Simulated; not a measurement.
# Layer-resolved density of states of Ag(310)

The density of states of Ag(310), projected onto the atoms of each layer (PBE-D3(BJ), 14 × 10 k-points in the plane). Symbols along the top name the layers, the dashed line is the Fermi level. The brightest or darkest 1 % of values share one colour.

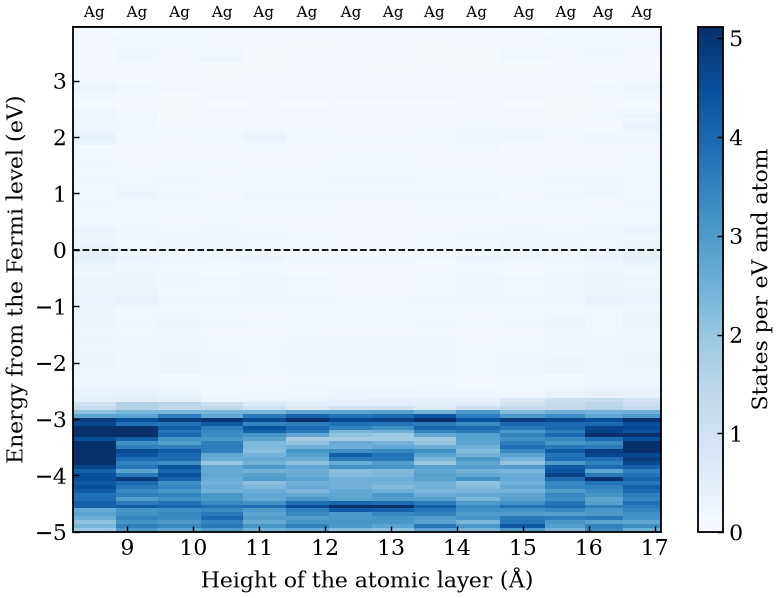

Within 1 eV of the Fermi level the lowest layer holds 0.29 states per eV and atom, the topmost 0.28 and the middle one 0.18. Near the lower face the layers keep the bulk's spacing, near the upper one they are relaxed.

Values given without a source come from calculations.

Measured cost: 8 min on 4 threads of Arm Neoverse N1, shared host (SCF and DOS, PBE-D3(BJ), Ag, 14 atoms, k-mesh 14×10×1, cutoff 420 eV).
